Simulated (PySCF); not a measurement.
# Energy and gradient calculation, with input and output: CH₉GaN₂

The run: energy and gradient calculation of CH₉GaN₂, SMILES C[NH][GaH2-][NH3+]. Method and program: B3LYP/6-31G*, RKS (PySCF 2.14.0).

The geometry comes from this level: GFN2-xTB.

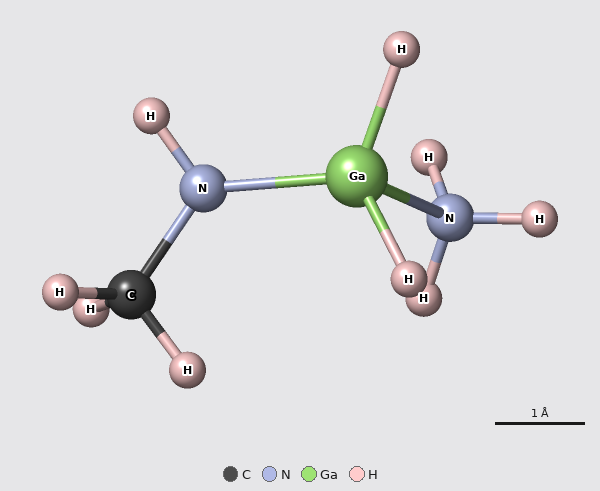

Figure 1. The structure as given in the input (ball-and-stick view, seen at a tilt). Sticks mark near contacts. Bond lengths as drawn: C–H 1.09 to 1.10 Å, C–N 1.46 Å, Ga–H 1.54 Å, Ga–N 1.83 to 2.19 Å and H–N 1.02 Å.

**Input file (calc.py)**
```python
from pyscf import gto, dft

mol = gto.M(
    atom='''
C   -1.604750   1.228410  -0.135600
N   -0.147470   1.155100  -0.131180
Ga   0.891450   0.019630   0.852100
N    0.993280  -1.729020  -0.465200
H   -1.979610   2.155210   0.313180
H   -1.997510   0.389940   0.444870
H   -2.007900   1.158530  -1.154970
H    0.245260   1.995280  -0.544520
H    0.227020  -0.718480   2.032720
H    2.390690   0.367030   0.871150
H    1.432930  -1.467730  -1.346100
H    0.046270  -2.043800  -0.669060
H    1.510370  -2.510100  -0.067410
''',
    charge=0,
    basis='6-31g*',
    verbose=3,
    max_memory=1860,
)

ks = dft.RKS(mol, xc='b3lyp')
ks.grids.level = 5
ks.conv_tol = 1e-10
ks.kernel()
if not ks.converged:
    ks = ks.newton().run(ks.mo_coeff, ks.mo_occ)

e_final = ks.e_tot
print(f'total energy: {e_final:.8f} hartree')
grad = ks.nuc_grad_method().kernel()
dip = ks.dip_moment()
pop, q = ks.mulliken_pop()
```

Machine: 1 thread of Intel Xeon @ 2.70GHz, 189 GiB of memory available, shared host.

Launch command:
```bash
OMP_NUM_THREADS=1 python calc.py
```

**Log**
```
converged SCF energy = -2077.65268398391
total energy: -2077.65268398 hartree
--------------- RKS gradients ---------------
         x                y                z
0 C    -0.0099740562     0.0030892536    -0.0005401988
1 N     0.0149818770    -0.0144822248     0.0120981665
2 Ga    -0.0053435934     0.0046742312    -0.0035621409
3 N     0.0007122410     0.0005448086     0.0031138714
4 H     0.0032158487    -0.0023045356    -0.0015609151
5 H     0.0035768607     0.0008405417    -0.0007322143
6 H     0.0039777703     0.0001975897     0.0015133027
7 H    -0.0045132298     0.0037359497    -0.0013544235
8 H     0.0073619504     0.0061440105    -0.0091022188
9 H    -0.0133720930    -0.0036860236     0.0004986619
10 H     0.0001067727    -0.0000163682     0.0004645689
11 H     0.0001143887     0.0003950447     0.0004088214
12 H    -0.0008447679     0.0008669282    -0.0012418258
----------------------------------------------
Dipole moment(X, Y, Z, Debye):  0.04671, -3.19375, -3.06741
 ** Mulliken pop  **
pop of  0 C 1s            1.99641
pop of  0 C 2s            0.67507
pop of  0 C 3s            0.56523
pop of  0 C 2px           0.63942
pop of  0 C 2py           0.72847
pop of  0 C 2pz           0.72375
pop of  0 C 3px           0.20795
pop of  0 C 3py           0.35227
pop of  0 C 3pz           0.32888
pop of  0 C 3dxy          0.01141
pop of  0 C 3dyz          0.00654
pop of  0 C 3dz^2         0.00830
pop of  0 C 3dxz          0.01425
pop of  0 C 3dx2-y2       0.01180
pop of  1 N 1s            1.99686
pop of  1 N 2s            0.76542
pop of  1 N 3s            0.80149
pop of  1 N 2px           0.73984
pop of  1 N 2py           0.83915
pop of  1 N 2pz           0.92641
pop of  1 N 3px           0.33931
pop of  1 N 3py           0.50881
pop of  1 N 3pz           0.68169
pop of  1 N 3dxy          0.00635
pop of  1 N 3dyz          0.00383
pop of  1 N 3dz^2         0.00223
pop of  1 N 3dxz          0.00408
pop of  1 N 3dx2-y2       0.00646
pop of  2 Ga 1s           1.99996
pop of  2 Ga 2s           1.99949
pop of  2 Ga 3s           1.99968
pop of  2 Ga 4s           1.08227
pop of  2 Ga 5s           0.06012
pop of  2 Ga 2px          1.99973
pop of  2 Ga 2py          1.99968
pop of  2 Ga 2pz          1.99972
pop of  2 Ga 3px          1.99809
pop of  2 Ga 3py          1.99757
pop of  2 Ga 3pz          1.99763
pop of  2 Ga 4px          0.66789
pop of  2 Ga 4py          0.40030
pop of  2 Ga 4pz          0.48942
pop of  2 Ga 5px          0.09358
pop of  2 Ga 5py          0.05584
pop of  2 Ga 5pz          0.06618
pop of  2 Ga 3dxy         1.36010
pop of  2 Ga 3dyz         1.36306
pop of  2 Ga 3dz^2        1.36048
pop of  2 Ga 3dxz         1.35902
pop of  2 Ga 3dx2-y2      1.36112
pop of  2 Ga 4dxy         0.58619
pop of  2 Ga 4dyz         0.58588
pop of  2 Ga 4dz^2        0.58643
pop of  2 Ga 4dxz         0.58616
pop of  2 Ga 4dx2-y2      0.58591
pop of  2 Ga 5dxy         0.07990
pop of  2 Ga 5dyz         0.08260
pop of  2 Ga 5dz^2        0.08005
pop of  2 Ga 5dxz         0.08244
pop of  2 Ga 5dx2-y2      0.08718
pop of  3 N 1s            1.99695
pop of  3 N 2s            0.78545
pop of  3 N 3s            0.90265
pop of  3 N 2px           0.79543
pop of  3 N 2py           0.88113
pop of  3 N 2pz           0.85319
pop of  3 N 3px           0.46240
pop of  3 N 3py           0.60411
pop of  3 N 3pz           0.55770
pop of  3 N 3dxy          0.00771
pop of  3 N 3dyz          0.00217
pop of  3 N 3dz^2         0.00756
pop of  3 N 3dxz          0.00552
pop of  3 N 3dx2-y2       0.00384
pop of  4 H 1s            0.53438
pop of  4 H 2s            0.33555
pop of  5 H 1s            0.53347
pop of  5 H 2s            0.31879
pop of  6 H 1s            0.53514
pop of  6 H 2s            0.34606
pop of  7 H 1s            0.51332
pop of  7 H 2s            0.18850
pop of  8 H 1s            0.49472
pop of  8 H 2s            0.50228
pop of  9 H 1s            0.49522
pop of  9 H 2s            0.49742
pop of  10 H 1s           0.49671
pop of  10 H 2s           0.13318
pop of  11 H 1s           0.49716
pop of  11 H 2s           0.13266
pop of  12 H 1s           0.49838
pop of  12 H 2s           0.13592
 ** Mulliken atomic charges  **
charge of    0C =     -0.26975
charge of    1N =     -0.62191
charge of    2Ga =     -0.05366
charge of    3N =     -0.86582
charge of    4H =      0.13006
charge of    5H =      0.14774
charge of    6H =      0.11879
charge of    7H =      0.29818
charge of    8H =      0.00300
charge of    9H =      0.00736
charge of   10H =      0.37012
charge of   11H =      0.37018
charge of   12H =      0.36570
```

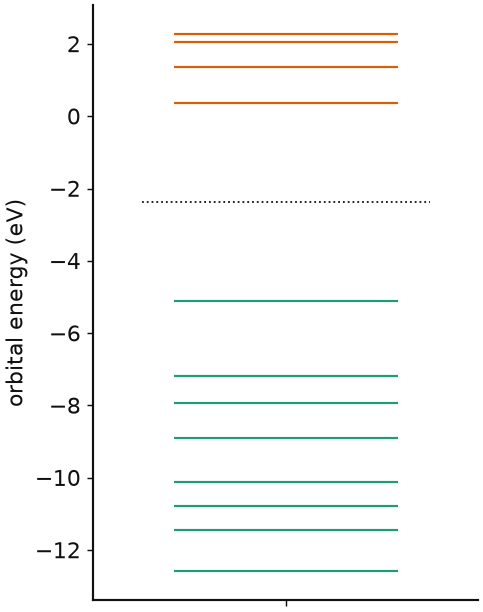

Figure 2. Orbital energies near the frontier; the dotted line parts filled from empty levels, and levels within 0.02 eV of each other stand side by side. Highest filled −5.12 eV, lowest empty 0.36 eV, 5.48 eV apart.

**Key numbers**

```json
{"quantity": "outcome", "value": "converged"}
{"quantity": "total energy", "value": "−2077.652684 hartree"}
{"quantity": "basis functions", "value": "92"}
{"quantity": "largest force", "value": "1.239 eV/Å"}
{"quantity": "HOMO", "value": "−5.12 eV"}
{"quantity": "LUMO", "value": "0.36 eV"}
{"quantity": "dipole moment", "value": "4.43 D"}
{"quantity": "wall time", "value": "70 s"}
{"quantity": "peak memory", "value": "0.91 GiB"}
```
